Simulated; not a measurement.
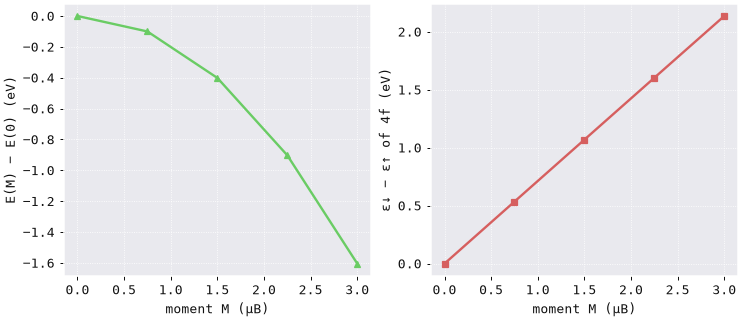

For Ho in [Xe] 4f11 6s2, the spin moment of the 4f shell is fixed at a series of values. Computed with the in-house radial solver: scalar-relativistic Kohn-Sham, LDA (Slater exchange, Perdew-Wang correlation), spin-polarised, spherical densities, finite nucleus. The plot shows the energy and the exchange splitting.

Describe both curves.

Answer. The energy falls with the moment, to −1.60 eV at M = 3 μB, the largest moment run, in line with Hund's first rule (at fractional spins the functional's fractional-spin error adds to the fall). A fit E = −I M²/4 gives an exchange integral I of about 0.71 eV, and the exchange splitting grows nearly in proportion to M, to 2.14 eV (0.71 eV per μB).

Time and hardware: 5 timed runs behind this took 0.3 to 0.32 s of wall time each (median 0.31 s), on one thread (processor not recorded).
